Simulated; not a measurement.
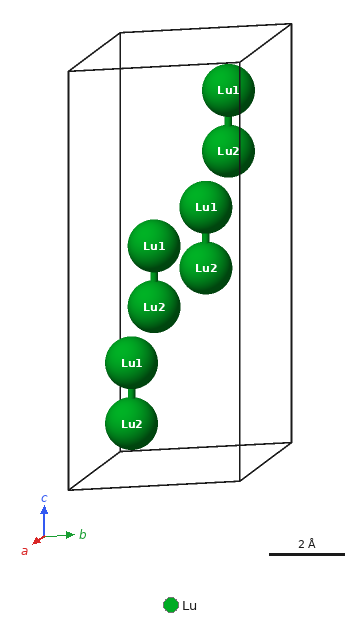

Figure 1. The structure as given in the input (ball-and-stick view of the cell 3 times as large as that of the calculation, set on its symmetry axes, seen slightly off an axis; atoms are numbered from 1 in the order of the input). An atom can appear more than once, as a periodic image. Near neighbours in the periodic cell (some may lie outside the picture): Lu has 1 Lu at 1.67 Å.

**Single-point calculation of Lu**

System: Lu (2 atoms in the cell).
Method: DFT, PBE, all-electron LAPW, scalar-relativistic.

The structure was built on a prototype by a generator; it need not be a known phase. It belongs to a series of runs on one base structure; here: shortest bond scaled by 0.58, LAPW.

### Input
```yaml
crystal:
  lattice:
    - [0.0, 3.3160452135, 3.3160452135]
    - [3.3160452135, 0.0, 3.3160452135]
    - [3.3160452135, 3.3160452135, 0.0]
  atoms:
    - { symbol: Lu, position: [-0.2825, -0.0725, -0.0725] }
    - { symbol: Lu, position: [0.2825, 0.0725, 0.0725] }
kpoints:
  mp_grid: { grid: [8, 8, 8] }
scf:
  occupations: { method: fermi_dirac, width: 0.05 }
hamiltonian:
  xc: pbe
  pseudopotentials: { kind: all_electron, lapw: { basis_error: 0.001 } }
output:
  forces: true
  stress: true
  eigenvalues: true
  populations: true
```

Command:
```bash
dft run input.yaml --threads 1 --pin off --max-ram 2048MiB --backend cpu --events-out ev --progress --plain --runs-dir out
```

### Output
```
Lu: projections on atomic orbitals take those of the free atom 1s2 2s2 2p6 3s2 3p6 3d10 4s2 4p6 4d10 4f14 5s2 5p6 5d1 6s2, of charge +0.00 (hamiltonian.pseudopotentials.projection_atoms)
LAPW: plane waves up to 16.386 Å⁻¹, error target 1.0e-3 eV per atom; small_component_spin mean_spin; Lu in spheres of 0.833 Å, 43 of its electrons in bands, Dirac shells [] (how accurate: hamiltonian.pseudopotentials.lapw.basis_error, Limitations)
Engine: dft, aarch64-unknown-linux-gnu
Pseudopotentials: kind: all_electron
Pseudopotential: Lu, LAPW, valence charge 43, lapw/all_electron/scalar/gaussian/Lu, Koelling and Harmon's equation, gaussian nucleus
Functional definition: PBE
  parameter kappa = 0.804
  parameter beta = 0.06672455060314922
  exchange = pbe_x(kappa = kappa, mu = beta*pi^2/3)
  correlation = pbe_c(beta = beta)
name one with --spill-dir DIR, on a local disk that has 203.2 MiB free on top of a fifth of its size, which is kept free (a 1 TiB disk: 205.00 GiB free)
with nothing else changed it takes a maximum of at least 2.01 GiB, with nothing to spare, and 2.21 GiB leaves up to a tenth: --max-ram 2.21GiB where that set the maximum, else more of the term that did, and with no share typed, where 2.21 GiB is over 0.88 of the host's memory or its container's limit, a share of 0.88 or more that holds the maximum too (--max-ram-frac F), where one does; The budget is ten elevenths of this run's memory maximum, which was set by `override`, `--max-ram`. Only more of that lifts it, as far as the next of its terms, where there is one: `probe`, the memory found free on the host or within its container's limit (plus what this process already holds); `hard-limit-fraction`, `--max-ram-frac`'s share of the host's memory or its container's limit, at most the whole. Or run on fewer --threads (every phase holds memory for each worker), or reduce the deck (k-points, bands, cutoff, basis.xc_grid; a resume cannot: its deck is fixed); --dry-run prints the memory plan (there is none under scf.eigensolver.kind: dense, nor of a phonons: deck that is refused for the q-mesh of its integrals; under relax.cell it leaves out what runs after the relaxation; the manual's page Python interface lists what else it leaves out, under The engine at run.memory_plan())
```

### Outcome

```csv
quantity,value
outcome,refused by the program
space group (tolerance 0.01 Å),R-3m (166)
hardware,"1 thread of Arm Neoverse V2, 112 GiB of memory available, shared host"
```

### Diagnosis

The program refused the input: “memory limit exceeded: the `scf loop` phase needs 2.01 GiB against the run's memory maximum of 2.00 GiB; largest carriers: full-potential basis 0.99 GiB, wavefunctions 0.29 GiB, unmodelled-tail allowance 0.28 GiB, full-potential band sums 0.15 GiB, full-potential states 0.10 GiB …”

Run time: the run behind this (2 atoms in its input) lasted 0.67 s of wall time on one thread of Arm Neoverse V2. The machine was shared with other jobs. The program was a development build.
